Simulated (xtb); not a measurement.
Frequency calculation, with input and output: CH6NOSi

The run: frequency calculation of CH6NOSi, multiplicity 2, SMILES [CH2]O[SiH2]N. Method and program: GFN2-xTB (xtb 6.7.1).

The geometry was optimised with GFN2-xTB.

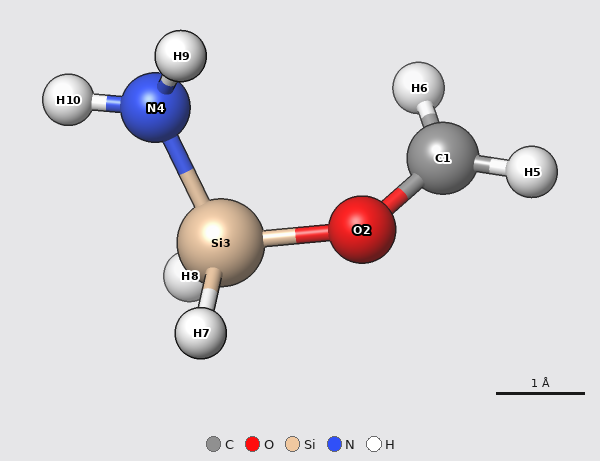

**Figure 1.** The structure as given in the input (ball-and-stick view, seen on its broad side; atoms are numbered from 1 in the order of the input). Bond lengths as drawn: C–H 1.07 Å, C–O 1.33 Å, H–N 1.01 Å, H–Si 1.46 Å, N–Si 1.73 Å and O–Si 1.63 Å.

Key numbers

| quantity | value |
| --- | --- |
| outcome | converged |
| electrons treated | 25 |
| total energy | −13.899292 hartree |
| dispersion energy | −0.004979 hartree |
| basis functions | 28 |
| zero-point energy | 0.068171 hartree |
| dipole moment | 1.69 D |
| wavenumbers, lowest and highest | 98 and 3514 cm⁻¹ |
| hardware | 1 thread of Intel Xeon @ 2.70GHz, 189 GiB of memory available, shared host |
| peak memory | 0.071 GiB |

Settings chosen away from the usual ones: method = gfn2-xtb; task = frequencies; x = {"symmetry_threshold": 0.01}; geo = {"prev": "A"}. The record of the run, not the program, notes: no spin polarisation: high-spin states lie too high.

The input (mol.xyz)
```
10

C     -1.15673300     1.08935500    -1.08559200
O     -0.27327300     0.09351100    -1.13121200
Si     0.31254400    -0.94136300    -0.01433300
N      0.86565100    -0.04943000     1.35520100
H     -1.36285800     1.59210700    -2.00988000
H     -1.58715800     1.39869300    -0.15351200
H      1.29293000    -1.60620100    -0.86612900
H     -0.71627700    -1.81938000     0.54328200
H      1.40667100     0.78864000     1.20588100
H      1.21851400    -0.54591100     2.15628400
```

File input.inp
```
$symmetry
   desy=0.01
$end
```

Launched with:
```bash
xtb mol.xyz --gfn 2 --chrg 0 --uhf 1 -I input.inp --hess > xtb.out 2> xtb.err
```

What the program printed
```
* xtb version 6.7.1
   ID    Z sym.   atoms
    1    6 C      1
    2    8 O      2
    3   14 Si     3
    4    7 N      4
    5    1 H      5-10

           -------------------------------------------------
          |                Calculation Setup                |
           -------------------------------------------------

          program call               : xtb mol.xyz --gfn 2 --chrg 0 --uhf 1 -I input.inp --hess
          coordinate file            : mol.xyz
          omp threads                :                     1

           -------------------------------------------------
          |                 G F N 2 - x T B                 |
           -------------------------------------------------

      * Hamiltonian:
        H0-scaling (s, p, d)           1.850000    2.230000    2.230000
        zeta-weighting                 0.500000
      * Dispersion:
        s8                             2.700000
        a1                             0.520000
        a2                             5.000000
        s9                             5.000000
      * Repulsion:
        kExp                           1.500000    1.000000
        rExp                           1.000000
      * Coulomb:
        alpha                          2.000000
        third order                    shell-resolved
        anisotropic                    true
        a3                             3.000000
        a5                             4.000000
        cn-shift                       1.200000
        cn-exp                         4.000000
        max-rad                        5.000000

          ...................................................
          :                      SETUP                      :
          :.................................................:
          :  # basis functions                  28          :
          :  # atomic orbitals                  27          :
          :  # shells                           15          :
          :  # electrons                        25          :
          :  max. iterations                   250          :
          :  Hamiltonian                  GFN2-xTB          :
          :  restarted?                      false          :
          :  GBSA solvation                  false          :
          :  PC potential                    false          :
          :  electronic temp.          300.0000000     K    :
          :  accuracy                    1.0000000          :
          :  -> integral cutoff          0.2500000E+02      :
          :  -> integral neglect         0.1000000E-07      :
          :  -> SCF convergence          0.1000000E-05 Eh   :
          :  -> wf. convergence          0.1000000E-03 e    :
          :  Broyden damping             0.4000000          :
          :  net charge                          0          :
          :  unpaired electrons                  1          :
          ...................................................

 iter      E             dE          RMSdq      gap      omega  full diag
   1    -13.9945889 -0.139946E+02  0.672E+00    3.96       0.0  T
   2    -14.0338150 -0.392261E-01  0.392E+00    3.53       1.0  T
   3    -14.0366797 -0.286469E-02  0.170E+00    3.80       1.0  T
   4    -14.0368274 -0.147657E-03  0.639E-01    3.54       1.0  T
   5    -14.0370283 -0.200921E-03  0.310E-01    3.72       1.0  T
   6    -14.0373012 -0.272906E-03  0.102E-01    3.62       1.0  T
   7    -14.0373013 -0.122244E-06  0.275E-02    3.62       1.2  T
   8    -14.0373023 -0.966836E-06  0.157E-02    3.62       2.0  T
   9    -14.0373031 -0.812993E-06  0.563E-03    3.62       5.6  T
  10    -14.0373032 -0.842293E-07  0.167E-03    3.62      18.9  T
  11    -14.0373032 -0.178857E-08  0.600E-04    3.62      52.7  T
  12    -14.0373032 -0.738581E-09  0.111E-04    3.62     284.6  T

   *** convergence criteria satisfied after 12 iterations ***

         #    Occupation            Energy/Eh            Energy/eV
      -------------------------------------------------------------
         1        2.0000           -0.7563405             -20.5811
       ...           ...                  ...                  ...
         7        2.0000           -0.5102987             -13.8859
         8        2.0000           -0.5045099             -13.7284
         9        2.0000           -0.4507824             -12.2664
        10        2.0000           -0.4309408             -11.7265
        11        2.0000           -0.4175853             -11.3631
        12        2.0000           -0.3878950             -10.5552
        13        1.0000           -0.2868931              -7.8068 (HOMO)
        14                         -0.1539736              -4.1898 (LUMO)
        15                         -0.1411306              -3.8404
        16                         -0.0997257              -2.7137
        17                         -0.0044691              -0.1216
        18                          0.0286731               0.7802
       ...                                ...                  ...
        27                          0.7915180              21.5383
      -------------------------------------------------------------
                  HL-Gap            0.1329195 Eh            3.6169 eV
             Fermi-level           -0.2789137 Eh           -7.5896 eV

 SCC (total)                   0 d,  0 h,  0 min,  0.005 sec
 SCC setup                      ...        0 min,  0.000 sec (  1.624%)
 Dispersion                     ...        0 min,  0.000 sec (  0.749%)
 classical contributions        ...        0 min,  0.000 sec (  0.252%)
 integral evaluation            ...        0 min,  0.001 sec ( 15.536%)
 iterations                     ...        0 min,  0.003 sec ( 52.657%)
 molecular gradient             ...        0 min,  0.001 sec ( 26.841%)
 printout                       ...        0 min,  0.000 sec (  2.186%)

         :::::::::::::::::::::::::::::::::::::::::::::::::::::
         ::                     SUMMARY                     ::
         :::::::::::::::::::::::::::::::::::::::::::::::::::::
         :: total energy             -13.899292268010 Eh    ::
         :: gradient norm              0.000057219811 Eh/a0 ::
         :: HOMO-LUMO gap              3.616923599069 eV    ::
         ::.................................................::
         :: SCC energy               -14.037298857970 Eh    ::
         :: -> isotropic ES            0.037687808035 Eh    ::
         :: -> anisotropic ES          0.004249364779 Eh    ::
         :: -> anisotropic XC          0.002416782522 Eh    ::
         :: -> dispersion             -0.004978710707 Eh    ::
         :: repulsion energy           0.138006589960 Eh    ::
         :: add. restraining           0.000000000000 Eh    ::
         :: total charge              -0.000000000000 e     ::
         :::::::::::::::::::::::::::::::::::::::::::::::::::::

           -------------------------------------------------
          |                Numerical Hessian                |
           -------------------------------------------------
step length          :   0.00500
SCC accuracy         :   0.30000
Hessian scale factor :   1.00000
frozen atoms in %    :   0.00000    0
RMS gradient         :   0.00006
estimated CPU  time      0.00 min

writing file <hessian>.

 projected vibrational frequencies (cm⁻¹)
eigval :       -0.00    -0.00    -0.00    -0.00    -0.00     0.00
eigval :       98.13   140.73   166.31   216.02   247.45   306.40
eigval :      529.68   553.91   609.18   719.21   743.51   781.42
eigval :      838.10   897.22  1085.05  1305.98  1379.07  1521.92
eigval :     2238.43  2291.62  3115.75  3158.85  3465.59  3514.03
           -------------------------------------------------
          |                Property Printout                |
           -------------------------------------------------

    * Orbital Energies and Occupations

         #    Occupation            Energy/Eh            Energy/eV
      -------------------------------------------------------------
         1        2.0000           -0.7563415             -20.5811
         2        2.0000           -0.6710379             -18.2599
         3        2.0000           -0.5945428             -16.1783
         4        2.0000           -0.5690694             -15.4852
         5        2.0000           -0.5251214             -14.2893
         6        2.0000           -0.5175582             -14.0835
         7        2.0000           -0.5102985             -13.8859
         8        2.0000           -0.5045099             -13.7284
         9        2.0000           -0.4507828             -12.2664
        10        2.0000           -0.4309408             -11.7265
        11        2.0000           -0.4175856             -11.3631
        12        2.0000           -0.3878953             -10.5552
        13        1.0000           -0.2868930              -7.8068 (HOMO)
        14                         -0.1539746              -4.1899 (LUMO)
        15                         -0.1411317              -3.8404
        16                         -0.0997267              -2.7137
        17                         -0.0044703              -0.1216
        18                          0.0286719               0.7802
        19                          0.0825723               2.2469
        20                          0.1502636               4.0889
        21                          0.2335929               6.3564
        22                          0.2497952               6.7973
        23                          0.3258065               8.8656
        24                          0.4948408              13.4653
       ...                                ...                  ...
        27                          0.7915172              21.5383
      -------------------------------------------------------------
                  HL-Gap            0.1329185 Eh            3.6169 eV
             Fermi-level           -0.2789140 Eh           -7.5896 eV

     #   Z          covCN         q      C6AA      α(0)
     1   6 C        2.765    -0.001    28.030     8.670
     2   8 O        1.624    -0.303    19.077     5.895
     3  14 Si       3.487     0.509   100.886    19.467
     4   7 N        2.541    -0.400    30.408     8.189
     5   1 H        0.926     0.038     2.469     2.457
     6   1 H        0.926     0.024     2.676     2.558
     7   1 H        0.919    -0.086     5.085     3.527
     8   1 H        0.918    -0.085     5.067     3.521
     9   1 H        0.861     0.155     1.365     1.830
    10   1 H        0.861     0.148     1.415     1.863

 Mol. C6AA /au·bohr⁶  :       1223.988747
 Mol. C8AA /au·bohr⁸  :      36883.210776
 Mol. α(0) /au        :         57.977365

Wiberg/Mayer (AO) data.
largest (>0.10) Wiberg bond orders for each atom

 ---------------------------------------------------------------------------
     #   Z sym  total        # sym  WBO       # sym  WBO       # sym  WBO
 ---------------------------------------------------------------------------
     1   6 C    3.300 --     2 O    1.255     6 H    0.982     5 H    0.976
     2   8 O    2.408 --     1 C    1.255     3 Si   1.038
     3  14 Si   4.043 --     4 N    1.157     2 O    1.038     8 H    0.879
                             7 H    0.877
     4   7 N    3.206 --     3 Si   1.157    10 H    0.972     9 H    0.963
     5   1 H    0.998 --     1 C    0.976
     6   1 H    0.999 --     1 C    0.982
     7   1 H    0.993 --     3 Si   0.877
     8   1 H    0.993 --     3 Si   0.879
     9   1 H    0.976 --     4 N    0.963
    10   1 H    0.978 --     4 N    0.972
 ---------------------------------------------------------------------------

Topologies differ in total number of bonds
Writing topology from bond orders to xtbtopo.mol

molecular dipole:
                 x           y           z       tot (Debye)
 q only:        0.293      -0.114       0.468
   full:        0.404       0.085       0.520       1.689
molecular quadrupole (traceless):
                xx          xy          yy          xz          yz          zz
 q only:        0.553      -0.639       0.719       1.746      -0.659      -1.272
Molecule has no symmetry elements
It seems to be the C1 point group
  q+dip:        1.004       0.566      -0.876       1.721      -0.677      -0.128
   full:        1.126      -0.150      -0.018       3.145      -1.292      -1.109

           -------------------------------------------------
          |               Frequency Printout                |
           -------------------------------------------------
 projected vibrational frequencies (cm⁻¹)
eigval :       -0.00    -0.00    -0.00    -0.00    -0.00     0.00
eigval :       98.13   140.73   166.31   216.02   247.45   306.40
eigval :      529.68   553.91   609.18   719.21   743.51   781.42
eigval :      838.10   897.22  1085.05  1305.98  1379.07  1521.92
eigval :     2238.43  2291.62  3115.75  3158.85  3465.59  3514.03
 reduced masses (amu)
   1: 14.02   2: 12.15   3: 14.44   4: 18.83   5: 16.65   6: 16.81   7:  9.56   8:  3.36
   9:  8.36  10:  3.75  11:  6.85  12: 13.55  13:  2.97  14:  6.63  15:  2.83  16: 15.75
  17:  1.97  18:  1.87  19:  6.61  20: 17.76  21:  4.33  22: 12.93  23:  3.19  24:  2.40
  25:  2.03  26:  1.66  27:  1.35  28:  2.19  29:  1.61  30:  2.03
 IR intensities (km·mol⁻¹)
   1:  0.29   2:  0.80   3:  1.13   4:  0.00   5:  0.18   6:  0.01   7:  5.26   8: 33.46
   9:  7.28  10: 12.27  11:  3.40  12: 14.46  13:116.14  14:216.28  15: 42.32  16: 41.31
  17: 94.65  18:147.34  19:245.82  20:233.53  21: 18.79  22: 87.71  23: 12.43  24: 53.09
  25:374.88  26:226.70  27: 18.94  28: 35.23  29:  2.64  30:  0.66
 Raman intensities (Ä⁴*amu⁻¹)
   1:  0.00   2:  0.00   3:  0.00   4:  0.00   5:  0.00   6:  0.00   7:  0.00   8:  0.00
   9:  0.00  10:  0.00  11:  0.00  12:  0.00  13:  0.00  14:  0.00  15:  0.00  16:  0.00
  17:  0.00  18:  0.00  19:  0.00  20:  0.00  21:  0.00  22:  0.00  23:  0.00  24:  0.00
  25:  0.00  26:  0.00  27:  0.00  28:  0.00  29:  0.00  30:  0.00
 output can be read by thermo (or use thermo option).
 writing <g98.out> molden fake output.
 recommended (thermochemical) frequency scaling factor: 1.0
           -------------------------------------------------
          |             Thermodynamic Functions             |
           -------------------------------------------------

c1  symmetry found (for desy threshold:  0.10E-01) used in thermo

          ...................................................
          :                      SETUP                      :
          :.................................................:
          :  # frequencies                          24      :
          :  # imaginary freq.                       0      :
          :  linear?                             false      :
          :  only rotor calc.                    false      :
          :  symmetry                               c1      :
          :  rotational number                       1      :
          :  scaling factor                  1.0000000      :
          :  rotor cutoff                   50.0000000 cm⁻¹ :
          :  imag. cutoff                  -20.0000000 cm⁻¹ :
          :.................................................:

    mode    ω/cm⁻¹     T·S(HO)/kcal·mol⁻¹    T·S(FR)/kcal·mol⁻¹   T·S(vib)
   ------------------------------------------------------------------------
       1     98.13    -1.04086 ( 93.69%)    -0.85631 (  6.31%)    -1.02921
       2    140.73    -0.83302 ( 98.43%)    -0.74967 (  1.57%)    -0.83172
       3    166.31    -0.73844 ( 99.19%)    -0.70023 (  0.81%)    -0.73813
       4    216.02    -0.59398 ( 99.71%)    -0.62283 (  0.29%)    -0.59407
       5    247.45    -0.52137 ( 99.83%)    -0.58262 (  0.17%)    -0.52147
   ------------------------------------------------------------------------

   temp. (K)  partition function   enthalpy   heat capacity  entropy
                                   cal/mol     cal/K/mol   cal/K/mol   J/K/mol
 298.15  VIB   38.9                 2795.786     18.181     16.609
         ROT  0.676E+05              888.752      2.981     25.081
         INT  0.263E+07             3684.538     21.162     41.690
         TR   0.643E+27             1481.254      4.968     38.888
         TOT                        5165.7921    26.1302    80.5777   337.1371

       T/K    H(0)-H(T)+PV         H(T)/Eh          T*S/Eh         G(T)/Eh
   ------------------------------------------------------------------------
    298.15    0.823221E-02    0.764031E-01    0.382851E-01    0.381180E-01
   ------------------------------------------------------------------------

         :::::::::::::::::::::::::::::::::::::::::::::::::::::
         ::                  THERMODYNAMIC                  ::
         :::::::::::::::::::::::::::::::::::::::::::::::::::::
         :: total free energy         -13.861174232233 Eh   ::
         ::.................................................::
         :: total energy              -13.899292268031 Eh   ::
         :: zero point energy           0.068170892140 Eh   ::
         :: G(RRHO) w/o ZPVE           -0.030052856341 Eh   ::
         :: G(RRHO) contrib.            0.038118035799 Eh   ::
         :::::::::::::::::::::::::::::::::::::::::::::::::::::

           -------------------------------------------------
          | TOTAL ENERGY              -13.899292268031 Eh   |
          | TOTAL ENTHALPY            -13.822889162214 Eh   |
          | TOTAL FREE ENERGY         -13.861174232233 Eh   |
          | GRADIENT NORM               0.000057615241 Eh/α |
          | HOMO-LUMO GAP               3.616895153727 eV   |
           -------------------------------------------------

------------------------------------------------------------------------
------------------------------------------------------------------------
 total:
 *  cpu-time:     0 d,  0 h,  0 min,  0.249 sec
 * ratio c/w:     1.000 speedup
 SCF:
 *  cpu-time:     0 d,  0 h,  0 min,  0.005 sec
 * ratio c/w:     1.000 speedup
 analytical hessian:
 *  cpu-time:     0 d,  0 h,  0 min,  0.231 sec
 * ratio c/w:     1.000 speedup
```

Standard error
```
normal termination of xtb
```

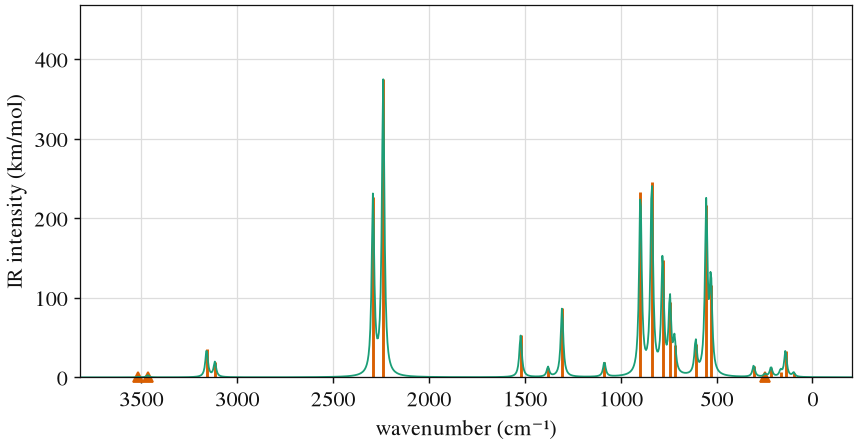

**Figure 2.** Harmonic infrared spectrum, unscaled: sticks (degenerate modes added up, dark ones marked on the axis) with a Lorentzian envelope of 16 cm⁻¹ full width, scaled to the tallest stick. 24 modes from 98 to 3514 cm⁻¹, none imaginary. The strongest line is at 2238 cm⁻¹ (375 km/mol).

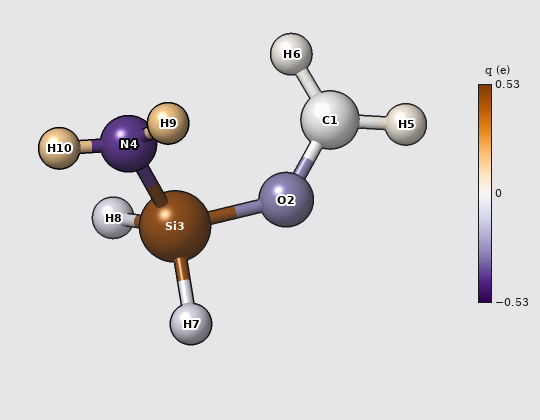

**Figure 3.** Mulliken charges, as the colour of each atom (ball-and-stick view, seen at a tilt; atoms are numbered from 1 in the order of the input). By element: C 0.00, O −0.30, Si +0.51, N −0.40 and H −0.09 to +0.16 e.
